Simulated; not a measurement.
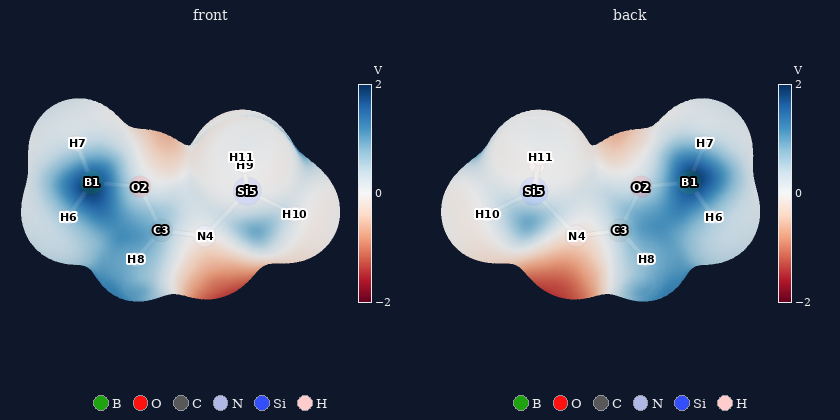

*CH₆BNOSi (SMILES BOC=N[SiH3]). The molecular electrostatic potential painted on the density surface at 0.002 e/bohr³, seen from the front and from behind; red is negative and blue positive.*

Geometry: PBE0-D4/def2-TZVP.

Level of theory: RKS PBE0-D4/def2-TZVPP.

```xyz
11

B    -2.0201    0.6791    0.9497
O    -0.7795    0.3749    0.4888
C    -0.5968   -0.5419   -0.5236
N     0.5155   -0.8571   -0.9759
Si    2.0511   -0.2219   -0.4375
H    -2.9779    0.1423    0.4687
H    -2.0831    1.4831    1.8270
H    -1.5424   -0.9600   -0.8838
H     2.2713   -0.5211    1.0019
H     3.1093   -0.8810   -1.2377
H     2.1181    1.2468   -0.6570
```

### Which sites attract a positive test charge, and which a negative one?

A positive charge is drawn to the negative regions and a negative charge to the positive ones. The most negative region (about −1.4 V) lies over N4, the most positive (about +1.8 V) over B1. N4 is a likely acceptor of a hydrogen bond.

The PBE0-D4/def2-TZVPP single point behind this (11 atoms in its input) took 2.1 s (wall time) on 4 threads of Arm Neoverse V2. The command was `dft run in.yaml --threads 4 --pin off --events-out ev --progress --plain --max-ram 10444MiB`. The host was shared, and the program was a development build.
